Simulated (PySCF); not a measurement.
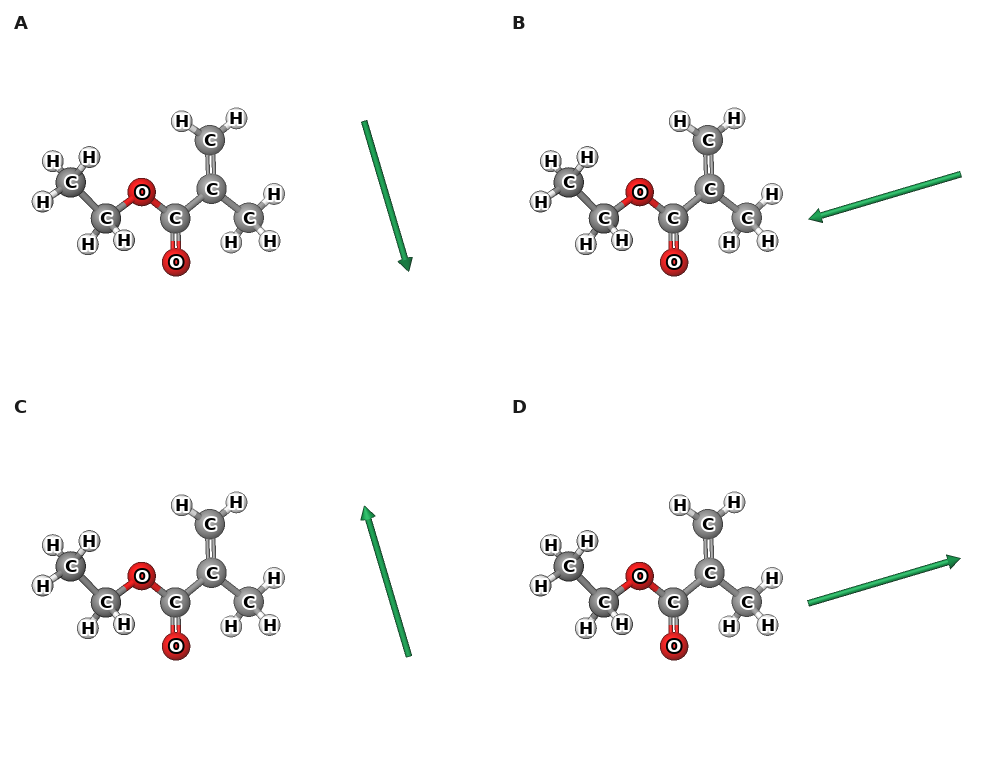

The same molecule four times, each with an arrow. The geometry was computed by an optimisation with PBE0-D3(BJ)/def2-SVP. No frequency run is at hand to confirm it as a minimum. Method: B3LYP/def2-SVPD, gas phase (PySCF 2.14.0).

**Which arrow points along the dipole moment, from the negative to the positive end?**

C. The dipole moment is 1.95 D.

The TDDFT B3LYP/def2-SVPD run behind this (18 atoms in its input) took 3.8 min of wall time on one thread (processor not recorded).
